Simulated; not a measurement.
**CH7NO2Si2 (SMILES N[Si]1(O[SiH3])CO1): density, localisation and related maps**

Input file:

```
crystal:
  periodic: [false, false, false]
  atoms:
    - { symbol: "N", position_ang: [-1.6275, 0.6268, -1.2952] }
    - { symbol: Si, position_ang: [-0.9838, -0.3019, -0.0999] }
    - { symbol: O, position_ang: [0.5658, -0.5428, -0.5254] }
    - { symbol: Si, position_ang: [1.8308, -1.6842, -0.2512] }
    - { symbol: C, position_ang: [-0.6613, 1.439, 1.4118] }
    - { symbol: O, position_ang: [-1.3174, 0.2408, 1.3499] }
    - { symbol: H, position_ang: [-0.988, 1.4134, -1.5222] }
    - { symbol: H, position_ang: [-2.4483, 1.1489, -0.9087] }
    - { symbol: H, position_ang: [2.9817, -1.3412, -0.976] }
    - { symbol: H, position_ang: [2.0853, -1.7526, 1.2204] }
    - { symbol: H, position_ang: [1.2325, -3.0157, -0.6626] }
    - { symbol: H, position_ang: [-1.0246, 2.2753, 0.8456] }
    - { symbol: H, position_ang: [0.3753, 1.4595, 1.4282] }
basis:
  gaussian: { orbitals: def2-SVP }
hamiltonian:
  xc: hf
relax:
  f_tol: 0.015
  max_steps: 40
output:
  orbitals: {}
```

Launched as:

```sh
dft run input.yaml --threads 2 --pin off --max-ram 3072MiB --backend cpu --events-out ev --progress --plain --runs-dir out
```

The fields are those of the run's last geometry, not of the input's.

Computed with an electronic-structure code, RHF/def2-SVP.

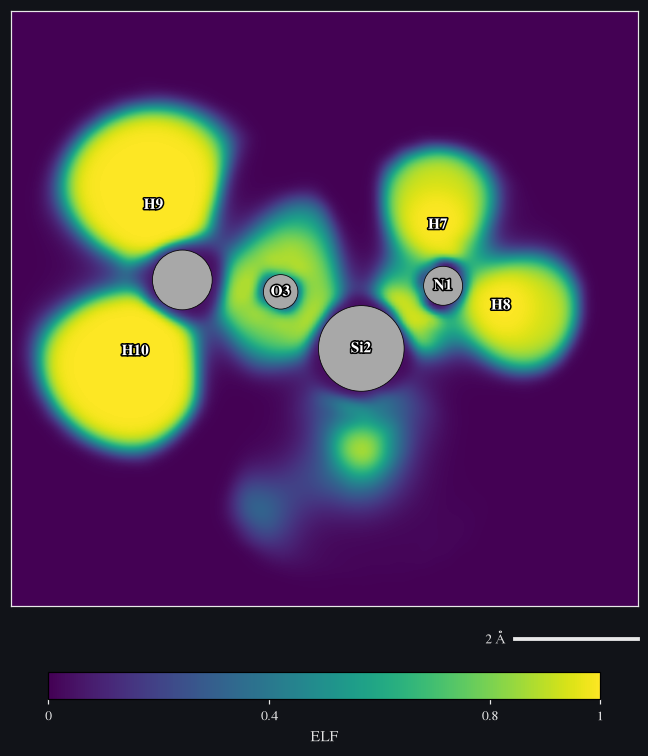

Figure 1. ELF on the plane of atoms Si2, N1 and H8. Grey discs cover the atomic cores.

Question: Read the bonding off the picture.

Answer: The section cuts through N, Si, O and H sites.
Si–O (1.62 Å): the ELF peaks at about 0.90 between the atoms; a short, strongly polar bond.
Si–N (1.68 Å): the ELF peaks at about 0.90 between the atoms (a polar covalent bond).
N–H (1.00 Å): the ELF climbs to about 1 towards the hydrogen, as it does in any bond to H; a covalent bond by its length.
The ELF also peaks beside O3, away from the bonds: lone-pair regions.

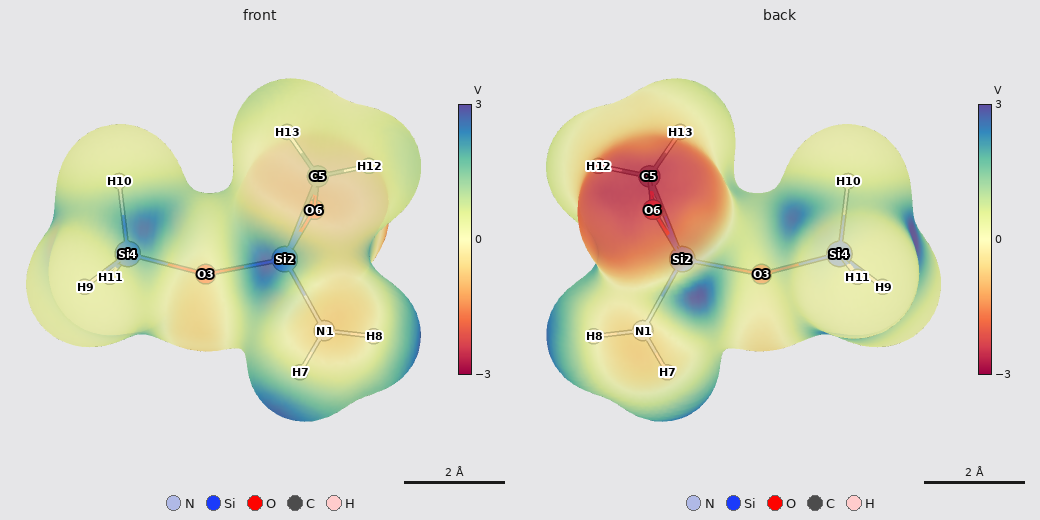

Figure 2. The molecular electrostatic potential painted on the density surface at 0.004 e/bohr³, seen from the front and from behind; red is negative and blue positive.

Question: Where is the surface potential most negative and most positive?

Answer: The most negative region (about −2.6 V) lies over O6, the most positive (about +2.8 V) over Si2 and Si4. O6 is a likely acceptor of a hydrogen bond.

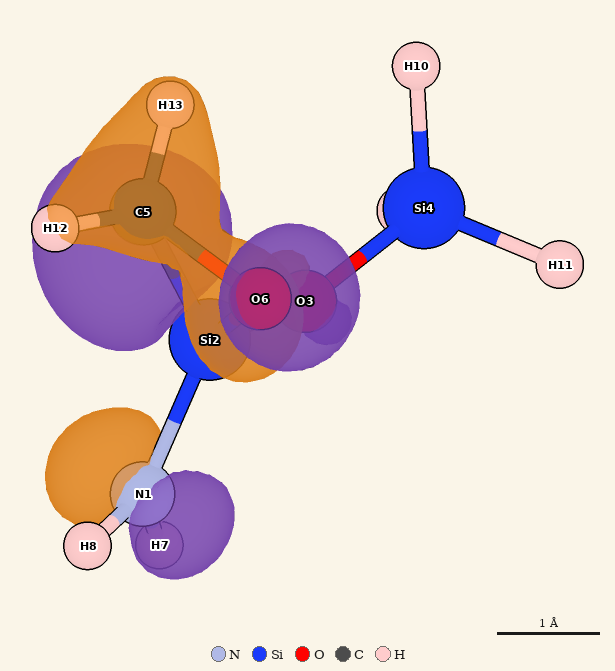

Figure 3. The HOMO at ±0.15 Å⁻³ᐟ² (orange and purple are the two phases), seen at an oblique angle.

Question: Where does this orbital lie, and at what energy?

Answer: It lies mainly on C5 (about 35 %), O6 (about 25 %), Si2 (about 20 %) and N1 (about 10 %). Its energy is −10.15 eV.

A run of the calculation behind this (13 atoms in its input) took 45 s of wall time on 2 threads of Intel Xeon Platinum 8488C (Sapphire Rapids). The host was shared, so the time is rough. The program was a development build.
